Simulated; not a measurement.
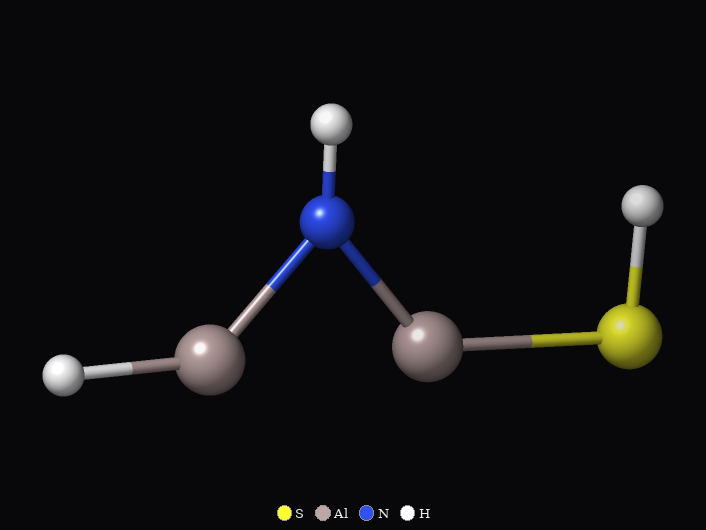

Computed geometry: PBE0-D4/def2-TZVP optimisation. No frequency run is at hand to confirm it as a minimum. Level of theory: RKS PBE0-D4/def2-TZVP.

Question: Estimate the dipole moment.

Answer: 1.66 D.

Question: Estimate the dispersion correction.

Answer: −13.2 kJ/mol.

Timing: the PBE0-D4/def2-TZVP relaxation behind this (7 atoms in its input) took 44 s of wall time on 2 threads of Arm Neoverse V1. The host was shared, so the time is rough. The program was a development build.
